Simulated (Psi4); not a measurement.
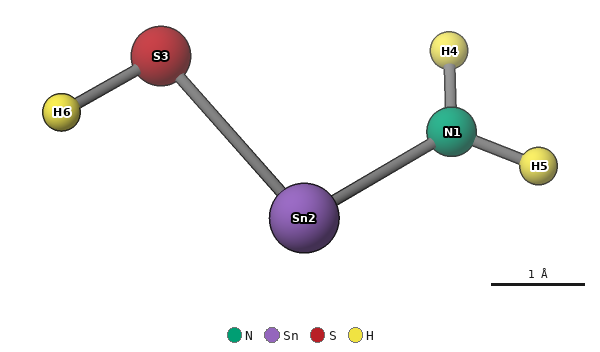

Figure 1. The structure as given in the input (ball-and-stick view, seen at a tilt; atoms are numbered from 1 in the order of the input). Sticks mark near contacts. Bond lengths as drawn: H–N 1.01 Å, H–S 1.34 Å, N–Sn 2.01 Å and S–Sn 2.44 Å.

**Energy and gradient calculation, with input and output: SnNH₃S**

System: SnNH₃S.
Method: HF/def2-SVP, RHF, core potentials def2 (Psi4 1.11).

The geometry comes from this level: PBE0-D4/def2-TZVP.

### Log
```
gradient() will perform analytic gradient computation.

   => Loading Basis Set <=

    Name: DEF2-SVP
    Role: ORBITAL
    Keyword: BASIS

    !!!  WARNING: ECP capability is in beta. Please check occupations closely.  !!!

         ---------------------------------------------------------
                                   SCF
                              RHF Reference
                        1 Threads,   1525 MiB Core
         ---------------------------------------------------------

  ==> Geometry <==

    Molecular point group: c1
    Full point group: C1

    Geometry (in Angstrom), charge = 0, multiplicity = 1:

       Center              X                  Y                   Z               Mass
    ------------   -----------------  -----------------  -----------------  -----------------
         N           -1.244553275135     0.983797156291    -1.050461646535    14.003074004430
         SN          -0.065953275135    -0.434102843709    -0.250061646535   119.902201630000
         S            0.840546724865     1.104997156291     1.416938353465    31.972071174400
         H           -1.304553275135     1.940897156291    -0.738661646535     1.007825032230
         H           -1.856753275135     0.809097156291    -1.831361646535     1.007825032230
         H            1.634746724865     0.171797156291     1.964938353465     1.007825032230

  Running in c1 symmetry.

  Rotational constants: A =      0.27637  B =      0.10136  C =      0.07416 [cm^-1]
  Rotational constants: A =   8285.49353  B =   3038.56865  C =   2223.23409 [MHz]
  Nuclear repulsion =  167.543635280390561

  Charge       = 0
  Multiplicity = 1
  Electrons    = 48
  Nalpha       = 24
  Nbeta        = 24

  ==> Algorithm <==

  SCF Algorithm Type is DF.
  DIIS enabled.
  MOM disabled.
  Fractional occupation disabled.
  Guess Type is SAD.
  Energy threshold   = 1.00e-08
  Density threshold  = 1.00e-08
  Integral threshold = 1.00e-12

  ==> Primary Basis <==

  Basis Set: DEF2-SVP
    Blend: DEF2-SVP
    Number of shells: 33
    Number of basis functions: 73
    Number of Cartesian functions: 77
    Spherical Harmonics?: true
    Max angular momentum: 2

  Core potential: DEF2-SVP
    Number of shells: 4
    Number of ECP primitives: 18
    Number of ECP core electrons: 28
    Max angular momentum: 3

   => Loading Basis Set <=

    Name: (DEF2-SVP AUX)
    Role: JKFIT
    Keyword: DF_BASIS_SCF

  ==> Integral Setup <==

  DFHelper Memory: AOs need 0.022 GiB; user supplied 1.118 GiB.
  SCF_SUBTYPE=INCORE selected. In-core MEM_DF algorithm will be used.
  Using in-core AOs.

  ==> MemDFJK: Density-Fitted J/K Matrices <==

    J tasked:                   Yes
    K tasked:                   Yes
    wK tasked:                   No
    Memory [MiB]:              1144
    Algorithm:                 Core
    Schwarz Cutoff:           1E-12
    Mask sparsity (%):       1.6513
    Fitting Condition:        1E-10

   => Auxiliary Basis Set <=

  Basis Set: (DEF2-SVP AUX)
    Blend: DEF2-UNIVERSAL-JKFIT
    Number of shells: 127
    Number of basis functions: 477
    Number of Cartesian functions: 617
    Spherical Harmonics?: true
    Max angular momentum: 5

  Minimum eigenvalue in the overlap matrix is 2.1888879793E-02.
  Reciprocal condition number of the overlap matrix is 4.8424520775E-03.
    Using symmetric orthogonalization.

  ==> Pre-Iterations <==

  SCF Guess: Superposition of Atomic Densities via on-the-fly atomic UHF (no occupation information).

   -------------------------
    Irrep   Nso     Nmo
   -------------------------
     A         73      73
   -------------------------
    Total      73      73
   -------------------------

  ==> Iterations <==

                           Total Energy        Delta E     RMS |[F,P]|

   @DF-RHF iter SAD:  -664.90185319525108   -6.64902e+02   0.00000e+00
   @DF-RHF iter   1:  -666.79159095509499   -1.88974e+00   7.38330e-03 DIIS/ADIIS
   @DF-RHF iter   2:  -666.89410195658695   -1.02511e-01   4.72743e-03 DIIS/ADIIS
   @DF-RHF iter   3:  -666.94803755891178   -5.39356e-02   6.04441e-04 DIIS/ADIIS
   @DF-RHF iter   4:  -666.94952960518651   -1.49205e-03   1.88178e-04 DIIS/ADIIS
   @DF-RHF iter   5:  -666.94973119030442   -2.01585e-04   3.75429e-05 DIIS
   @DF-RHF iter   6:  -666.94974304561936   -1.18553e-05   1.11419e-05 DIIS
   @DF-RHF iter   7:  -666.94974427829766   -1.23268e-06   4.49198e-06 DIIS
   @DF-RHF iter   8:  -666.94974453060831   -2.52311e-07   1.51063e-06 DIIS
   @DF-RHF iter   9:  -666.94974456403827   -3.34300e-08   5.05867e-07 DIIS
   @DF-RHF iter  10:  -666.94974456702744   -2.98917e-09   1.92098e-07 DIIS
   @DF-RHF iter  11:  -666.94974456754233   -5.14888e-10   6.79962e-08 DIIS
   @DF-RHF iter  12:  -666.94974456758837   -4.60432e-11   2.43891e-08 DIIS
   @DF-RHF iter  13:  -666.94974456759201   -3.63798e-12   1.04669e-08 DIIS
   @DF-RHF iter  14:  -666.94974456759473   -2.72848e-12   4.20097e-09 DIIS
  Energy and wave function converged.

  ==> Post-Iterations <==

    Orbital Energies [Eh]
    ---------------------

    Doubly Occupied:

       1A    -91.893621     2A    -15.536141     3A     -8.928880
       4A     -6.616440     5A     -6.615331     6A     -6.613720
       7A     -5.866643     8A     -4.058033     9A     -4.054125
      10A     -4.049228    11A     -1.327435    12A     -1.323449
      13A     -1.323421    14A     -1.318048    15A     -1.312712
      16A     -1.084109    17A     -0.927583    18A     -0.640569
      19A     -0.623252    20A     -0.509021    21A     -0.444196
      22A     -0.403365    23A     -0.356271    24A     -0.327000

    Virtual:

      25A      0.037977    26A      0.097961    27A      0.154566
      28A      0.180540    29A      0.243304    30A      0.265502
      31A      0.299459    32A      0.371101    33A      0.384050
      34A      0.440298    35A      0.461588    36A      0.501218
      37A      0.554769    38A      0.575479    39A      0.650467
      40A      0.702342    41A      0.779052    42A      0.849708
      43A      0.888921    44A      0.889811    45A      0.953201
      46A      0.997218    47A      1.009549    48A      1.026475
      49A      1.053019    50A      1.083015    51A      1.138847
      52A      1.202352    53A      1.253687    54A      1.322662
      55A      1.344085    56A      1.551554    57A      1.847607
      58A      1.868799    59A      1.874300    60A      2.008490
      61A      2.092728    62A      2.468528    63A      2.494086
      64A      2.523004    65A      2.803475    66A      2.949176
      67A      3.058428    68A      3.501909    69A      3.709574
      70A     14.936374    71A     15.386934    72A     15.717680
      73A     52.354882

    Final Occupation by Irrep:
              A
    DOCC [    24 ]
    NA   [    24 ]
    NB   [    24 ]

  @DF-RHF Final Energy:  -666.94974456759473

   => Energetics <=

    Nuclear Repulsion Energy =            167.5436352803905606
    One-Electron Energy =               -1336.6815755312888996
    Two-Electron Energy =                 502.1881956833035474
    Total Energy =                       -666.9497445675947347

Computation Completed

Properties will be evaluated at   0.000000,   0.000000,   0.000000 [a0]

Properties computed using the SCF density matrix

 Multipole Moments:

 ------------------------------------------------------------------------------------
     Multipole            Electronic (a.u.)      Nuclear  (a.u.)        Total (a.u.)
 ------------------------------------------------------------------------------------

 L = 1.  Multiply by 2.5417464519 to convert [e a0] to [Debye]
 Dipole X            :         -3.5971467            3.3246760           -0.2724706
 Dipole Y            :        -34.4437094           33.8980272           -0.5456822
 Dipole Z            :        -17.9425755           17.4069117           -0.5356639
 Magnitude           :                                                    0.8117543

 ------------------------------------------------------------------------------------

	total time  =          2 seconds =       0.03 minutes

         ------------------------------------------------------------
                                   SCF GRAD
         ------------------------------------------------------------

  ==> Geometry <==

    Molecular point group: c1
    Full point group: C1

    Geometry (in Angstrom), charge = 0, multiplicity = 1:

       Center              X                  Y                   Z               Mass
    ------------   -----------------  -----------------  -----------------  -----------------
         N           -1.244553275135     0.983797156291    -1.050461646535    14.003074004430
         SN          -0.065953275135    -0.434102843709    -0.250061646535   119.902201630000
         S            0.840546724865     1.104997156291     1.416938353465    31.972071174400
         H           -1.304553275135     1.940897156291    -0.738661646535     1.007825032230
         H           -1.856753275135     0.809097156291    -1.831361646535     1.007825032230
         H            1.634746724865     0.171797156291     1.964938353465     1.007825032230

  Nuclear repulsion =  167.543635280390561

  ==> Basis Set <==

  Basis Set: DEF2-SVP
    Blend: DEF2-SVP
    Number of shells: 33
    Number of basis functions: 73
    Number of Cartesian functions: 77
    Spherical Harmonics?: true
    Max angular momentum: 2

  Core potential: DEF2-SVP
    Number of shells: 4
    Number of ECP primitives: 18
    Number of ECP core electrons: 28
    Max angular momentum: 3

  ==> DFJKGrad: Density-Fitted SCF Gradients <==

    Gradient:                    1
    J tasked:                  Yes
    K tasked:                  Yes
    wK tasked:                  No
    Integrals threads:           1
    Memory [MiB]:             1144
    Schwarz Cutoff:          1E-12
    Fitting Condition:       1E-10

   => Auxiliary Basis Set <=

  Basis Set: (DEF2-SVP AUX)
    Blend: DEF2-UNIVERSAL-JKFIT
    Number of shells: 127
    Number of basis functions: 477
    Number of Cartesian functions: 617
    Spherical Harmonics?: true
    Max angular momentum: 5

  -Total Gradient:
     Atom            X                  Y                   Z
    ------   -----------------  -----------------  -----------------
       1        0.004130065803    -0.003412723010     0.003458785289
       2        0.002021799155     0.003118746205     0.003585753887
       3       -0.005008744529     0.001576156950    -0.005176322654
       4        0.000382861478     0.004801507644     0.002346346482
       5       -0.002701142799    -0.002077324211    -0.003973851365
       6        0.001175160907    -0.004006363577    -0.000240711631

	total time  =          1 seconds =       0.02 minutes
```

### Standard output
```
gradient / Eh bohr^-1
[[ 0.00413  -0.003413  0.003459]
 [ 0.002022  0.003119  0.003586]
 [-0.005009  0.001576 -0.005176]
 [ 0.000383  0.004802  0.002346]
 [-0.002701 -0.002077 -0.003974]
 [ 0.001175 -0.004006 -0.000241]]
energy = -666.9497445676 Eh
CURRENT ENERGY                                   -666.9497445676
CURRENT REFERENCE ENERGY                         -666.9497445676
DD SOLVATION ENERGY                                 0.0000000000
HF KINETIC ENERGY                                 535.9830443964
HF POTENTIAL ENERGY                             -1202.9327889640
HF TOTAL ENERGY                                  -666.9497445676
HF VIRIAL RATIO                                     2.2443485882
NUCLEAR REPULSION ENERGY                          167.5436352804
ONE-ELECTRON ENERGY                             -1336.6815755313
PCM POLARIZATION ENERGY                             0.0000000000
PE ENERGY                                           0.0000000000
SCF ITERATION ENERGY                             -666.9497445676
SCF ITERATIONS                                     14.0000000000
SCF TOTAL ENERGY                                 -666.9497445676
TWO-ELECTRON ENERGY                               502.1881956833
```

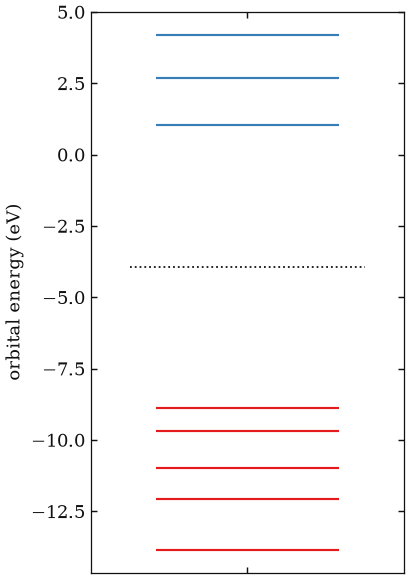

Figure 2. Orbital energies near the frontier; the dotted line parts filled from empty levels, and levels within 0.02 eV of each other stand side by side. Highest filled −8.90 eV, lowest empty 1.03 eV, 9.93 eV apart.

This output came from the following input.

### Input file (job.py)
```python
import psi4

psi4.set_memory(1600000000)
psi4.set_num_threads(1)
psi4.core.set_output_file('run.log', False)

m = psi4.geometry("""
0 1
N     -0.904800     0.210400    -0.976700
Sn     0.273800    -1.207500    -0.176300
S      1.180300     0.331600     1.490700
H     -0.964800     1.167500    -0.664900
H     -1.517000     0.035700    -1.757600
H      1.974500    -0.601600     2.038700
symmetry c1
""")

options = {'basis': 'def2-SVP', 'scf_type': 'df', 'diis_max_vecs': 4}
psi4.set_options(options)

energy_value, wavefunction = psi4.gradient("scf", return_wfn=True)
print('gradient / Eh bohr^-1')
print(energy_value.np.round(6))
print(f'energy = {wavefunction.energy():.10f} Eh')
for k, v in sorted(psi4.core.scalar_variables().items()):
    print(f'{k:45s} {v:18.10f}')
```

Launched with:
```bash
python job.py
```

### Key numbers

| quantity | value |
| --- | --- |
| outcome | converged |
| total energy | −666.949745 hartree |
| basis functions | 73 |
| largest force | 0.379 eV/Å |
| HOMO | −8.90 eV |
| LUMO | 1.03 eV |
| dipole moment | 2.06 D |
| hardware | 1 thread of Intel Xeon @ 2.50GHz (Skylake/Cascade Lake), 64 GiB of memory available, shared host |
| wall time | 4.8 s |
| peak memory | 0.23 GiB |
